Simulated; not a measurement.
# Counting the atoms in a cell of Rb₃Sb

Rb₃Sb in the cubic space group Pm3̄m, with a = 7.110 Å. This is the relaxed structure, by PBEsol.

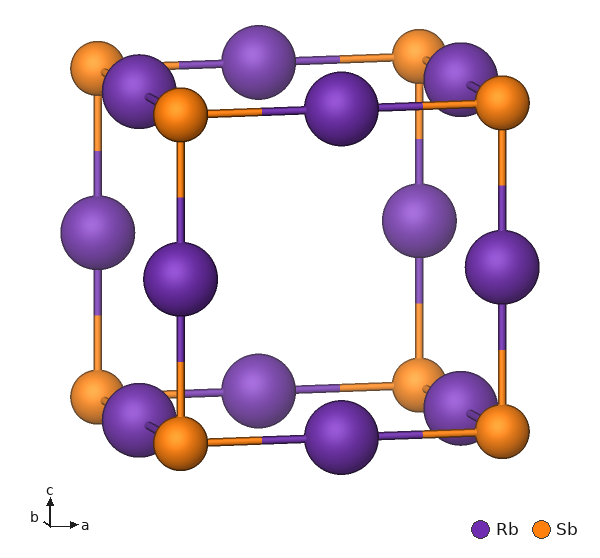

An atom on a face belongs half to this cell, one on an edge a quarter and one at a corner an eighth, since the neighbouring cells share it. That gives:

```
element        place  drawn  share of each  atoms
     Rb   on an edge     12            1/4      3
     Sb  at a corner      8            1/8      1
```

So the cell holds 3 Rb and 1 Sb, which is one formula unit of Rb₃Sb.

Its volume is 359.40 Å³ and the atoms in it weigh 378.16 u, so the density is 378.16 × 1.6605 / 359.40 = 1.75 g/cm³.

This arrangement was built for the calculation; it isn't taken from a measured crystal.

Run time: 7.1 s on 4 threads of Arm Neoverse V1, shared host (cell relaxation, PBEsol, Rb3Sb, 4 atoms, k-mesh 6×6×6, cutoff 420 eV).
